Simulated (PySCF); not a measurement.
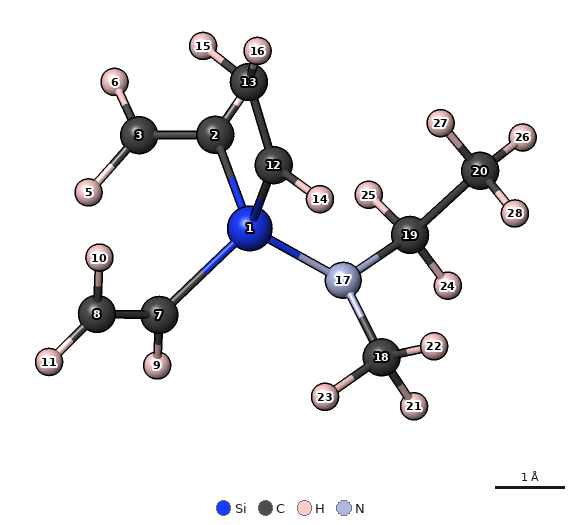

C$_{9}$H$_{17}$NSi, before the relaxation. A ball-and-stick model, seen at a tilt.

The start comes from GFN2-xTB. Its atoms were then displaced at random by about 0.03 Å.

The calculation used PBE0-D3(BJ)/def2-SVP geometry optimisation, gas phase in PySCF 2.14.0, density-fitted response routines.

```xyz
28

Si    0.5200    0.1474    0.0498
C     0.4614    0.2474    1.9187
C     1.5166    0.2162    2.6345
H    -0.3744    0.3636    2.4229
H     2.5443    0.1223    2.1767
H     1.5496    0.2851    3.7325
C     2.2407    0.1718   -0.6648
C     2.9350    1.2643   -1.0626
H     2.6893   -0.7735   -0.6786
H     2.4472    2.2267   -0.9667
H     3.8716    1.1888   -1.4022
C    -0.4020    1.7988   -0.5498
C    -0.6852    2.9246    0.1195
H    -0.8492    1.7945   -1.5653
H    -0.2560    2.9337    1.1639
H    -1.1069    3.8106   -0.2132
N    -0.2789   -1.2233   -0.4764
C    -0.3284   -1.5841   -1.8536
C    -1.3547   -1.8832    0.3051
C    -2.7812   -1.1589    0.1371
H    -0.3420   -2.6876   -2.0130
H    -1.1578   -1.2713   -2.4216
H     0.6076   -1.1589   -2.4146
H    -1.4439   -2.9044   -0.0085
H    -1.0124   -1.8546    1.3612
H    -3.4833   -1.6196    0.7490
H    -2.6430   -0.1826    0.4520
H    -3.0140   -1.2167   -0.8776
```

What does the optimiser find from here?

Answer. After 10 geometry steps the energy has fallen by 165.3 kJ/mol. The atom that moves furthest after the best rigid fit is H5 (0.30 Å). By element the largest moves are H 0.30 Å, C 0.18 Å, N 0.07 Å, Si 0.07 Å. Some distances before and after: C2–H4 0.983 → 1.099 Å, Si1–C12 1.984 → 1.881 Å, C8–H11 0.999 → 1.097 Å, C19–C20 1.609 → 1.525 Å. Bond angles that change, for instance: C12–C13–H15 112.9° → 121.4°, C12–C13–H16 130.1° → 122.6°, Si1–C12–C13 130.3° → 124.1°.

History of the run:

| step | E − E(0), kJ/mol |
| --- | --- |
| 0 | 0.00 |
| 1 | -144.02 |
| 2 | -150.96 |
| 3 | -164.37 |
| 4 | -164.63 |
| 5 | -164.89 |
| 6 | -165.00 |
| 7 | -165.13 |
| 8 | -165.21 |
| 9 | -165.26 |
| 10 | -165.29 |

The structure at the end:

```xyz
28

Si    0.4885    0.2104    0.0672
C     0.4751    0.2373    1.9393
C     1.5857    0.3567    2.6766
H    -0.4866    0.1991    2.4700
H     2.5778    0.4174    2.2142
H     1.5596    0.4029    3.7715
C     2.2451    0.1373   -0.5814
C     2.8828    1.1806   -1.1256
H     2.7829   -0.8179   -0.4997
H     2.3936    2.1561   -1.2324
H     3.9168    1.1139   -1.4848
C    -0.3056    1.7970   -0.5561
C    -0.5316    2.8735    0.2069
H    -0.6151    1.8439   -1.6102
H    -0.2455    2.8935    1.2655
H    -1.0081    3.7820   -0.1806
N    -0.3497   -1.2138   -0.4912
C    -0.3619   -1.5023   -1.9041
C    -1.3808   -1.8702    0.2840
C    -2.7792   -1.2824    0.1261
H    -0.3029   -2.5923   -2.0845
H    -1.2633   -1.1314   -2.4324
H     0.5120   -1.0444   -2.3949
H    -1.3978   -2.9421    0.0069
H    -1.0927   -1.8444    1.3475
H    -3.5151   -1.8453    0.7217
H    -2.8013   -0.2318    0.4575
H    -3.1127   -1.3063   -0.9228
```

After the run, drawn alike:

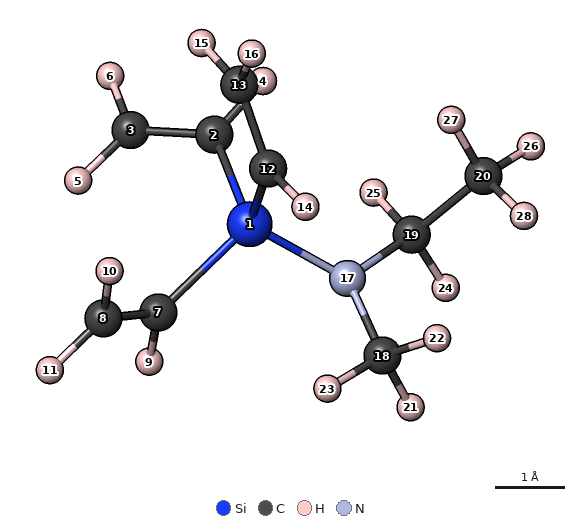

Run time: the PBE0-D3(BJ)/def2-SVP geometry optimisation behind this (28 atoms in its input) needed 2.1 min (wall time) on 2 threads of AMD EPYC 9R45, with a peak memory of 1.4 GiB. The host was shared with other jobs, which can slow a run.
